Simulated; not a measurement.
# States layer by layer in Mo(111)

The density of states of Mo(111), projected onto the atoms of each layer (PBE, 12 × 12 k-points in the plane). Symbols along the top name the layers, the dashed line is the Fermi level. The brightest or darkest 1 % of values share one colour.

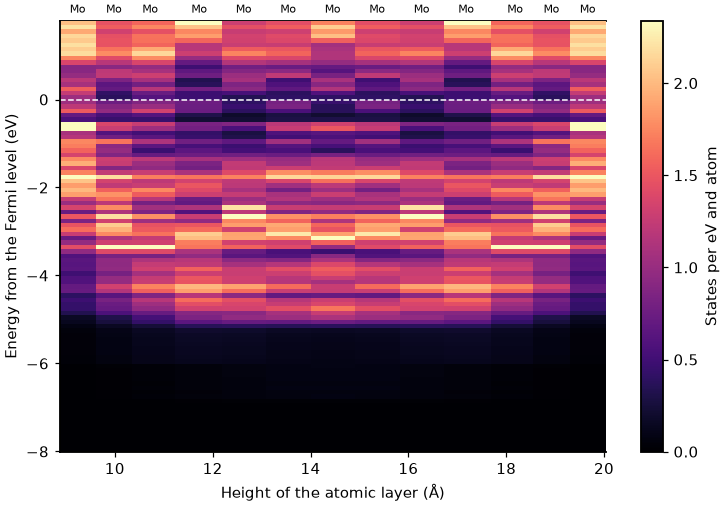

Within 1 eV of the Fermi level the lowest layer holds 1.30 states per eV and atom, the topmost 1.30 and the middle one 0.74. Of the filled states down to −8 eV, those at the surface spread less (root-mean-square width 1.25 eV) than those in the middle (1.41 eV), as atoms with fewer neighbours have narrower bands. Only some of the empty bands were computed, so the map stops below the last of them and may lack states near its top.

Measured cost: 4.6 min on 4 threads of Arm Neoverse V1, shared host (SCF, bands and DOS, PBE, Mo, 13 atoms, k-mesh 12×12×1, cutoff 420 eV).
